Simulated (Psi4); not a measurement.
# Single-point calculation of C$_{3}$H$_{4}$AlF

The run: single-point calculation of C$_{3}$H$_{4}$AlF. Method and program: M06-2X/aug-pcseg-2, RKS (Psi4 1.11).

The geometry comes from this level: PBE0-D4/def2-TZVP.

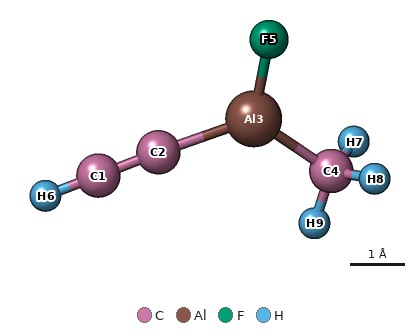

*The input geometry (ball-and-stick view, seen at a tilt; atoms are numbered from 1 in the order of the input). Sticks mark near contacts.*

Bond lengths as drawn: Al–C 1.90 to 1.93 Å, Al–F 1.65 Å, C–C 1.21 Å and C–H 1.07 to 1.09 Å.

## Summary

```json
{"quantity": "outcome", "value": "converged"}
{"quantity": "total energy", "value": "−459.036684 hartree"}
{"quantity": "basis functions", "value": "326"}
{"quantity": "HOMO", "value": "−9.59 eV"}
{"quantity": "LUMO", "value": "−0.72 eV"}
{"quantity": "dipole moment", "value": "2.02 D"}
{"quantity": "hardware", "value": "1 thread of Intel Xeon (Granite Rapids), 12 GiB of memory available, shared host"}
{"quantity": "wall time", "value": "2.9 min"}
{"quantity": "peak memory", "value": "1.4 GiB"}
```

## The input (c3h4alf.in)
```
memory 1.6 GB

molecule system {
  C      0.214800     2.769900     0.344200
  C      0.305500     1.631300    -0.055000
  Al     0.406600    -0.178300    -0.626600
  C     -0.438400    -1.662200     0.274100
  F      1.286200    -0.460300    -1.993400
  H      0.139200     3.776200     0.690400
  H     -1.159600    -2.156900    -0.383600
  H      0.298900    -2.419800     0.555700
  H     -0.964600    -1.346100     1.177300
  units angstrom
  symmetry c1
}

set basis aug-pcseg-2
set puream true
set scf_type df
set dft_radial_points 99
set dft_spherical_points 590

e = energy("m06-2x")
print_variables()
```

Command:
```bash
psi4 -i c3h4alf.in -o c3h4alf.out -n 1
```

## Log
```
Psi4 1.11 release

   => Loading Basis Set <=

    Name: AUG-PCSEG-2
    Role: ORBITAL
    Keyword: BASIS

         ---------------------------------------------------------
                                   SCF
                              RKS Reference
                        1 Threads,   1525 MiB Core
         ---------------------------------------------------------

  ==> Geometry <==

    Molecular point group: c1
    Full point group: C1

    Geometry (in Angstrom), charge = 0, multiplicity = 1:

       Center              X                  Y                   Z               Mass
    ------------   -----------------  -----------------  -----------------  -----------------
         C           -0.188518742907     2.570521068515     0.878580000024    12.000000000000
         C           -0.097818742907     1.431921068515     0.479380000024    12.000000000000
         AL           0.003281257093    -0.377678931485    -0.092219999976    26.981538530000
         C           -0.841718742907    -1.861578931485     0.808480000024    12.000000000000
         F            0.882881257093    -0.659678931485    -1.459019999976    18.998403162730
         H           -0.264118742907     3.576821068515     1.224780000024     1.007825032230
         H           -1.562918742907    -2.356278931485     0.150780000024     1.007825032230
         H           -0.104418742907    -2.619178931485     1.090080000024     1.007825032230
         H           -1.367918742907    -1.545478931485     1.711680000024     1.007825032230

  Running in c1 symmetry.

  Rotational constants: A =      0.19873  B =      0.08573  C =      0.06056 [cm^-1]
  Rotational constants: A =   5957.84962  B =   2570.12108  C =   1815.56336 [MHz]
  Nuclear repulsion =  179.125009427369434

  Charge       = 0
  Multiplicity = 1
  Electrons    = 44
  Nalpha       = 22
  Nbeta        = 22

  ==> Algorithm <==

  SCF Algorithm Type is DF.
  DIIS enabled.
  MOM disabled.
  Fractional occupation disabled.
  Guess Type is SAD.
  Energy threshold   = 1.00e-06
  Density threshold  = 1.00e-06
  Integral threshold = 1.00e-12

  ==> Primary Basis <==

  Basis Set: AUG-PCSEG-2
    Blend: AUG-PCSEG-2
    Number of shells: 108
    Number of basis functions: 326
    Number of Cartesian functions: 379
    Spherical Harmonics?: true
    Max angular momentum: 3

  ==> DFT Potential <==

   => LibXC <=

    Version 7.1.2

   => Composite Functional: M06-2X <=

    Deriv               =              1
    GGA                 =           TRUE
    Meta                =           TRUE

    Exchange Hybrid     =           TRUE
    MP2 Hybrid          =          FALSE

   => Exchange Functionals <=

    1.0000   XC_HYB_MGGA_X_M06_2X

   => Exact (HF) Exchange <=

    0.5400               HF

   => Correlation Functionals <=

    1.0000   XC_MGGA_C_M06_2X

   => LibXC Density Thresholds  <==

    XC_MGGA_C_M06_2X:  1.00E-12
    XC_HYB_MGGA_X_M06_2X:  1.00E-15

   => Molecular Quadrature <=

    Radial Scheme          =       TREUTLER
    Pruning Scheme         =           NONE
    Nuclear Scheme         =       TREUTLER

    Blocking Scheme        =         OCTREE
    BS radius alpha        =              1
    Pruning alpha          =              1
    Radial Points          =             99
    Spherical Points       =            590
    Total Points           =         504763
    Total Blocks           =           3581
    Max Points             =            256
    Max Functions          =            311
    Weights Tolerance      =       1.00E-15

   => Loading Basis Set <=

    Name: (AUG-PCSEG-2 AUX)
    Role: JKFIT
    Keyword: DF_BASIS_SCF

  ==> Integral Setup <==

  DFHelper Memory: AOs need 0.404 GiB; user supplied 0.404 GiB.
  SCF_SUBTYPE=INCORE selected. In-core MEM_DF algorithm will be used.
  Using in-core AOs.

  ==> MemDFJK: Density-Fitted J/K Matrices <==

    J tasked:                   Yes
    K tasked:                   Yes
    wK tasked:                   No
    Memory [MiB]:               413
    Algorithm:                 Core
    Schwarz Cutoff:           1E-12
    Mask sparsity (%):       4.5184
    Fitting Condition:        1E-10

   => Auxiliary Basis Set <=

  Basis Set: (AUG-PCSEG-2 AUX)
    Blend: DEF2-UNIVERSAL-JKFIT
    Number of shells: 162
    Number of basis functions: 502
    Number of Cartesian functions: 595
    Spherical Harmonics?: true
    Max angular momentum: 4

  Cached 7.7% of DFT collocation blocks in 0.696 [GiB].

  Minimum eigenvalue in the overlap matrix is 2.0287729102E-06.
  Reciprocal condition number of the overlap matrix is 1.5263518042E-07.
    Using symmetric orthogonalization.

  ==> Pre-Iterations <==

  SCF Guess: Superposition of Atomic Densities via on-the-fly atomic UHF (no occupation information).

   -------------------------
    Irrep   Nso     Nmo
   -------------------------
     A        326     326
   -------------------------
    Total     326     326
   -------------------------

  ==> Iterations <==

                           Total Energy        Delta E     RMS |[F,P]|

   @DF-RKS iter SAD:  -457.63773340816556   -4.57638e+02   0.00000e+00
   @DF-RKS iter   1:  -458.61261677453768   -9.74883e-01   2.95600e-03 DIIS/ADIIS
   @DF-RKS iter   2:  -458.66976393469758   -5.71472e-02   2.73083e-03 DIIS/ADIIS
   @DF-RKS iter   3:  -459.03018757915731   -3.60424e-01   3.83431e-04 DIIS/ADIIS
   @DF-RKS iter   4:  -459.03488144414314   -4.69386e-03   1.84718e-04 DIIS/ADIIS
   @DF-RKS iter   5:  -459.03655776777390   -1.67632e-03   5.24170e-05 DIIS
   @DF-RKS iter   6:  -459.03667473811225   -1.16970e-04   1.45676e-05 DIIS
   @DF-RKS iter   7:  -459.03668374634884   -9.00824e-06   2.80811e-06 DIIS
   @DF-RKS iter   8:  -459.03668416110781   -4.14759e-07   9.40317e-07 DIIS
  Energy and wave function converged.

  ==> Post-Iterations <==

   Electrons on quadrature grid:
      Ntotal   =   44.0000000039 ; deviation = 3.854e-09

    Orbital Energies [Eh]
    ---------------------

    Doubly Occupied:

       1A    -56.838336     2A    -25.196483     3A    -10.548872
       4A    -10.522121     5A    -10.519065     6A     -4.385972
       7A     -2.893804     8A     -2.889279     9A     -2.887686
      10A     -1.281872    11A     -0.842839    12A     -0.781495
      13A     -0.622742    14A     -0.555083    15A     -0.505996
      16A     -0.500295    17A     -0.479256    18A     -0.469044
      19A     -0.465634    20A     -0.374595    21A     -0.357829
      22A     -0.352604

    Virtual:

      23A     -0.026376    24A     -0.014151    25A      0.002645
      26A      0.007894    27A      0.009389    28A      0.017200
      29A      0.022817    30A      0.029488    31A      0.030534
      32A      0.038241    33A      0.042960    34A      0.047902
      35A      0.053611    36A      0.055678    37A      0.057705
      38A      0.063273    39A      0.065842    40A      0.068215
      41A      0.071149    42A      0.078241    43A      0.087318
      44A      0.093867    45A      0.095137    46A      0.100101
      47A      0.105605    48A      0.111876    49A      0.118622
      50A      0.127606    51A      0.132791    52A      0.133978
      53A      0.144433    54A      0.150700    55A      0.150834
      56A      0.156951    57A      0.159267    58A      0.162095
      59A      0.163569    60A      0.173411    61A      0.173649
      62A      0.176980    63A      0.183506    64A      0.189225
      65A      0.190845    66A      0.191855    67A      0.194606
      68A      0.206551    69A      0.207821    70A      0.212130
      71A      0.217726    72A      0.225916    73A      0.231531
      74A      0.233482    75A      0.237416    76A      0.240203
      77A      0.246178    78A      0.254236    79A      0.262147
      80A      0.266228    81A      0.270240    82A      0.277506
      83A      0.293575    84A      0.294907    85A      0.303497
      86A      0.309500    87A      0.313149    88A      0.318731
      89A      0.322777    90A      0.325988    91A      0.327333
      92A      0.336989    93A      0.340655    94A      0.349025
      95A      0.357958    96A      0.371496    97A      0.373881
      98A      0.377189    99A      0.386350   100A      0.388229
     101A      0.390206   102A      0.403514   103A      0.405641
     104A      0.407721   105A      0.419338   106A      0.420344
     107A      0.429415   108A      0.432941   109A      0.434647
     110A      0.437837   111A      0.440711   112A      0.448017
     113A      0.452334   114A      0.462356   115A      0.477170
     116A      0.483089   117A      0.484540   118A      0.485572
     119A      0.497031   120A      0.498208   121A      0.501684
     122A      0.503047   123A      0.512332   124A      0.537212
     125A      0.541712   126A      0.550519   127A      0.551272
     128A      0.556734   129A      0.574791   130A      0.583146
     131A      0.593776   132A      0.602501   133A      0.603967
     134A      0.610313   135A      0.616161   136A      0.621599
     137A      0.622577   138A      0.633125   139A      0.636800
     140A      0.645329   141A      0.654081   142A      0.664183
     143A      0.672769   144A      0.687558   145A      0.688790
     146A      0.692415   147A      0.699718   148A      0.701965
     149A      0.708500   150A      0.716809   151A      0.737975
     152A      0.741075   153A      0.748123   154A      0.765825
     155A      0.772940   156A      0.801743   157A      0.804398
     158A      0.815607   159A      0.819261   160A      0.856975
     161A      0.870135   162A      0.881164   163A      0.918935
     164A      0.943583   165A      0.954853   166A      0.964328
     167A      0.970296   168A      0.998886   169A      1.008659
     170A      1.018751   171A      1.034318   172A      1.064686
     173A      1.077244   174A      1.095014   175A      1.132812
     176A      1.140946   177A      1.154003   178A      1.169903
     179A      1.188683   180A      1.194544   181A      1.205199
     182A      1.226392   183A      1.300831   184A      1.309653
     185A      1.339312   186A      1.350431   187A      1.373743
     188A      1.382975   189A      1.397357   190A      1.415977
     191A      1.419885   192A      1.450087   193A      1.486843
     194A      1.487539   195A      1.492206   196A      1.518487
     197A      1.532789   198A      1.547839   199A      1.572426
     200A      1.594993   201A      1.634619   202A      1.693496
     203A      1.695658   204A      1.749116   205A      1.776447
     206A      1.784347   207A      1.786477   208A      1.847492
     209A      1.849521   210A      1.890325   211A      1.894522
     212A      1.922615   213A      1.965624   214A      1.979487
     215A      1.997010   216A      2.004112   217A      2.035478
     218A      2.038659   219A      2.110045   220A      2.119980
     221A      2.210271   222A      2.223293   223A      2.247725
     224A      2.256315   225A      2.277663   226A      2.316182
     227A      2.499916   228A      2.529466   229A      2.605345
     230A      2.639522   231A      2.696157   232A      2.848793
     233A      2.875943   234A      3.017059   235A      3.070305
     236A      3.077082   237A      3.216752   238A      3.239851
     239A      3.252269   240A      3.259330   241A      3.268555
     242A      3.341136   243A      3.347113   244A      3.384764
     245A      3.399207   246A      3.432629   247A      3.530295
     248A      3.550191   249A      3.552852   250A      3.591787
     251A      3.592216   252A      3.596232   253A      3.651746
     254A      3.658631   255A      3.711322   256A      3.789948
     257A      3.791654   258A      3.800496   259A      3.831845
     260A      3.878173   261A      3.931539   262A      3.987972
     263A      4.039191   264A      4.070685   265A      4.126725
     266A      4.140142   267A      4.141401   268A      4.154589
     269A      4.235525   270A      4.243348   271A      4.281399
     272A      4.300839   273A      4.346734   274A      4.352606
     275A      4.386897   276A      4.445073   277A      4.456395
     278A      4.483970   279A      4.512189   280A      4.542628
     281A      4.543475   282A      4.583215   283A      4.596003
     284A      4.620756   285A      4.627536   286A      4.637924
     287A      4.651944   288A      4.658186   289A      4.672935
     290A      4.704809   291A      4.712872   292A      4.751222
     293A      4.766166   294A      4.795201   295A      4.824437
     296A      4.838835   297A      4.882156   298A      4.896019
     299A      4.975408   300A      5.098856   301A      5.108676
     302A      5.162916   303A      5.180674   304A      5.198036
     305A      5.232928   306A      5.539148   307A      5.559832
     308A      5.636985   309A      5.658087   310A      5.684441
     311A      5.747669   312A      5.796389   313A      5.846564
     314A      5.917077   315A      5.952268   316A      5.959117
     317A      6.102861   318A      6.123107   319A      7.070793
     320A      7.788904   321A      7.815085   322A      7.924837
     323A      7.973169   324A      8.154854   325A      8.332241
     326A     12.165065

    Final Occupation by Irrep:
              A
    DOCC [    22 ]
    NA   [    22 ]
    NB   [    22 ]

  @DF-RKS Final Energy:  -459.03668416110781

   => Energetics <=

    Nuclear Repulsion Energy =            179.1250094273694344
    One-Electron Energy =                -989.3786313549879878
    Two-Electron Energy =                 373.6466240672319827
    DFT Exchange-Correlation Energy =     -22.4296863007213005
    Empirical Dispersion Energy =           0.0000000000000000
    VV10 Nonlocal Energy =                  0.0000000000000000
    Total Energy =                       -459.0366841611078144

Computation Completed

Properties will be evaluated at   0.000000,   0.000000,   0.000000 [a0]

Properties computed using the SCF density matrix

 Multipole Moments:

 ------------------------------------------------------------------------------------
     Multipole            Electronic (a.u.)      Nuclear  (a.u.)        Total (a.u.)
 ------------------------------------------------------------------------------------

 L = 1.  Multiply by 2.5417464519 to convert [e a0] to [Debye]
 Dipole X            :          3.4943507           -3.9289762           -0.4346255
 Dipole Y            :          1.8594062           -1.7874409            0.0719654
 Dipole Z            :         -4.7188851            5.3780094            0.6591243
 Magnitude           :                                                    0.7927945

 ------------------------------------------------------------------------------------

	total time  =        175 seconds =       2.92 minutes

  Variable Map:
  ----------------------------------------------------------------------------
  "CURRENT ENERGY"              =>    -459.036684161108
  "CURRENT REFERENCE ENERGY"    =>    -459.036684161108
  "DD SOLVATION ENERGY"         =>       0.000000000000
  "DFT FUNCTIONAL TOTAL ENERGY" =>    -459.036684161108
  "DFT TOTAL ENERGY"            =>    -459.036684161108
  "DFT VV10 ENERGY"             =>       0.000000000000
  "DFT XC ENERGY"               =>     -22.429686300721
  "GRID ELECTRONS ALPHA"        =>      22.000000001927
  "GRID ELECTRONS BETA"         =>      22.000000001927
  "GRID ELECTRONS TOTAL"        =>      44.000000003854
  "NUCLEAR REPULSION ENERGY"    =>     179.125009427369
  "ONE-ELECTRON ENERGY"         =>    -989.378631354988
  "PCM POLARIZATION ENERGY"     =>       0.000000000000
  "PE ENERGY"                   =>       0.000000000000
  "SCF ITERATION ENERGY"        =>    -459.036684161108
  "SCF ITERATIONS"              =>       8.000000000000
  "SCF TOTAL ENERGY"            =>    -459.036684161108
  "TWO-ELECTRON ENERGY"         =>     373.646624067232
  "XC GRID RADIAL POINTS"       =>      99.000000000000
  "XC GRID SPHERICAL POINTS"    =>     590.000000000000
  "XC GRID TOTAL POINTS"        =>  504763.000000000000

  Array Variable Map:
  ----------------------------------------------------------------------------
  "CURRENT DIPOLE"              =>      -0.434625495774 ... 0.659124295182 1 by 3
  "SCF DIPOLE"                  =>      -0.434625495774 ... 0.659124295182 1 by 3
  "SCF TOTAL ENERGIES"          =>    -457.637733408166 ... -459.036684161108 1 by 9

    Psi4 run time: 0:02:54.50
```

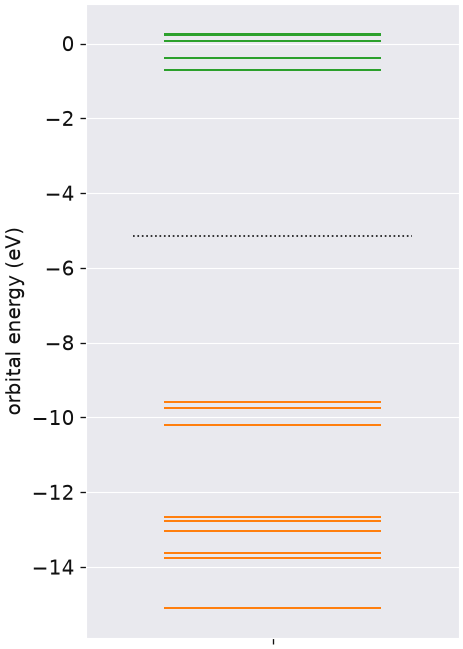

*Orbital energies near the frontier; the dotted line parts filled from empty levels, and levels within 0.02 eV of each other stand side by side.*

Highest filled −9.59 eV, lowest empty −0.72 eV, 8.87 eV apart.
